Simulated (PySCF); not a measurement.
C$_{3}$H$_{12}$OSi$_{2}$ ((Me)3Si-O-SiH3)

```yaml
atoms:
  - { symbol: Si, position_ang: [0.3974, 0.0443, -0.2349] }
  - { symbol: C, position_ang: [1.7643, -1.0564, -0.8772] }
  - { symbol: C, position_ang: [0.9002, 0.8904, 1.3618] }
  - { symbol: C, position_ang: [-0.1119, 1.3101, -1.5177] }
  - { symbol: O, position_ang: [-0.9171, -0.9492, 0.0755] }
  - { symbol: Si, position_ang: [-2.3184, -1.0470, 0.9413] }
  - { symbol: H, position_ang: [1.4392, -1.5944, -1.7811] }
  - { symbol: H, position_ang: [2.6615, -0.4700, -1.1318] }
  - { symbol: H, position_ang: [2.0502, -1.8052, -0.1223] }
  - { symbol: H, position_ang: [1.7765, 1.5410, 1.2111] }
  - { symbol: H, position_ang: [0.0829, 1.5171, 1.7538] }
  - { symbol: H, position_ang: [1.1610, 0.1501, 2.1347] }
  - { symbol: H, position_ang: [-0.9451, 1.9304, -1.1515] }
  - { symbol: H, position_ang: [-0.4405, 0.8169, -2.4459] }
  - { symbol: H, position_ang: [0.7249, 1.9826, -1.7680] }
  - { symbol: H, position_ang: [-3.2894, -1.9076, 0.2052] }
  - { symbol: H, position_ang: [-2.0659, -1.6445, 2.2886] }
  - { symbol: H, position_ang: [-2.9261, 0.3085, 1.1361] }
```

Geometry: PBE0-D3(BJ)/def2-SVP.

Method: PySCF, PBE0/pcSseg-1, SCF density, gas phase, non-relativistic.

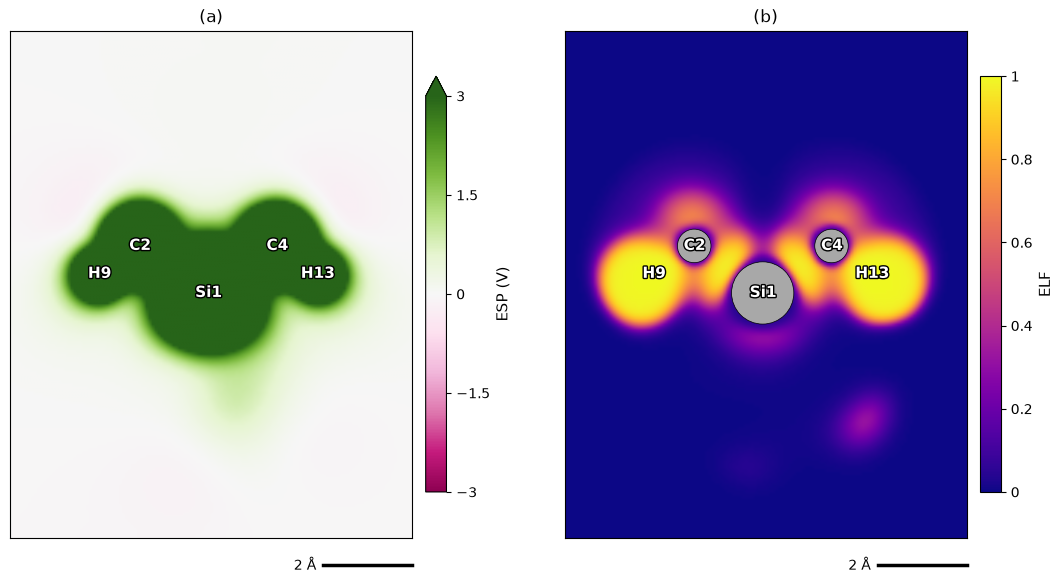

Figure 1. (a) molecular electrostatic potential; (b) ELF on the plane of atoms Si1, C4 and H13. Grey discs cover the atomic cores in the ELF map.

Q: Interpret the plot.

A: Atoms in the plane: Si, C and H.
C–Si (1.87 Å): the ELF peaks at about 0.95 between the atoms; localised, covalent bonding.
C–H (1.10 Å): the ELF climbs to about 1 towards the hydrogen, as it does in any bond to H (a covalent bond by its length).
The potential has no marked negative region in this plane.

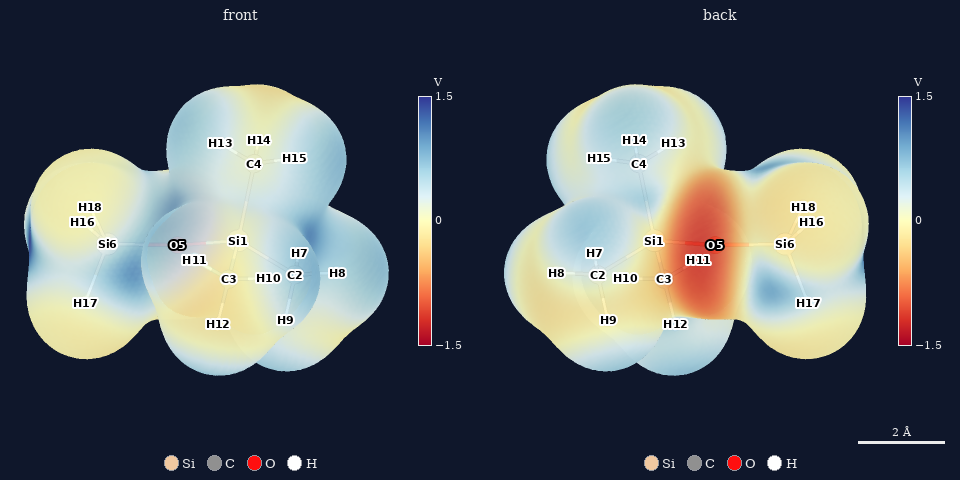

Figure 2. The molecular electrostatic potential painted on the density surface at 0.002 e/bohr³, seen from the front and from behind; red is negative and blue positive.

Q: Which sites attract a positive test charge, and which a negative one?

A: A positive charge is drawn to the negative regions and a negative charge to the positive ones. The most negative region (about −1.1 V) lies over O5, the most positive (about +1.2 V) over Si6. O5 is a likely acceptor of a hydrogen bond.

Q: How polar is the molecule by this calculation?

A: Its dipole moment is 1.06 D.

Cost: the PBE0/pcSseg-1 NMR shielding run behind this (18 atoms in its input) needed 32 s on one thread of Arm Neoverse V1, with a peak memory of 1.1 GiB. The host was shared, so the time is rough.
